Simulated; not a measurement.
```sh
dft run in.yaml --threads 2 --pin off --events-out ev --progress --plain --max-ram 4352MiB
```

```yaml
crystal:
  periodic: [false, false, false]
  atoms:
    - {symbol: C, position_ang: [-0.393204, 0.441991, -1.649222]}
    - {symbol: C, position_ang: [0.910916, 0.253248, 0.968338]}
    - {symbol: Si, position_ang: [0.871993, 0.966206, -0.689110]}
    - {symbol: Al, position_ang: [-0.832610, -0.657443, 0.065944]}
    - {symbol: H, position_ang: [-0.786865, 0.589762, -2.641966]}
    - {symbol: H, position_ang: [0.721536, 0.944657, 1.788383]}
    - {symbol: H, position_ang: [1.745701, -0.413566, 1.180212]}
    - {symbol: H, position_ang: [-0.515779, -2.208364, -0.117500]}
    - {symbol: H, position_ang: [-2.111621, -0.092281, 0.830217]}
basis:
  gaussian: {orbitals: def2-TZVPP}
correlation: {method: ccsd_t}
```

What structure does this define?

It has 9 atoms: 2 carbon, 5 hydrogen, 1 aluminium and 1 silicon (C₂H₅AlSi). This geometry has Cs symmetry.

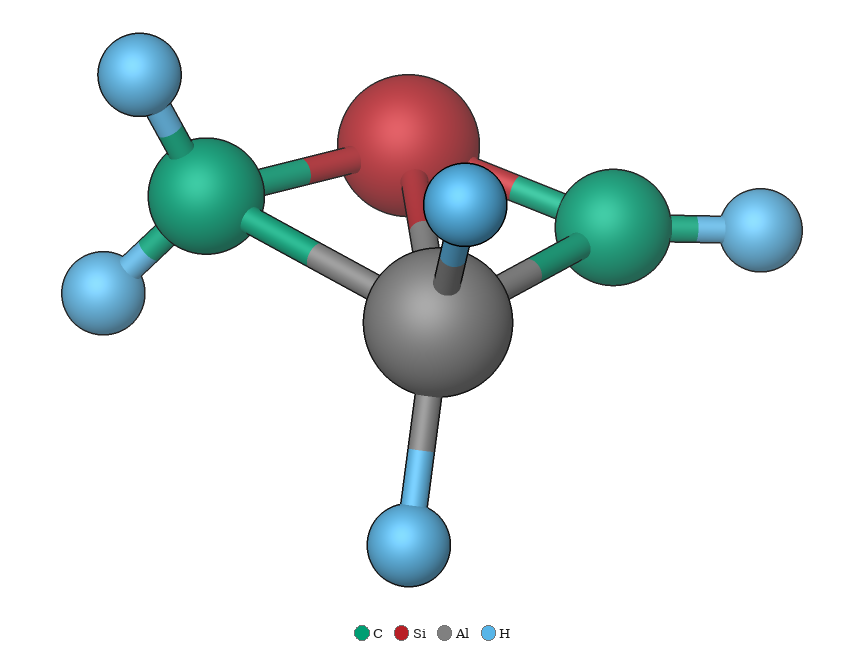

Cost: the CCSD(T)/def2-TZVPP run behind this (9 atoms in its input) took 38 s of wall time on 2 threads of Intel Xeon Platinum 8559C. The host was shared, and the program was a development build.
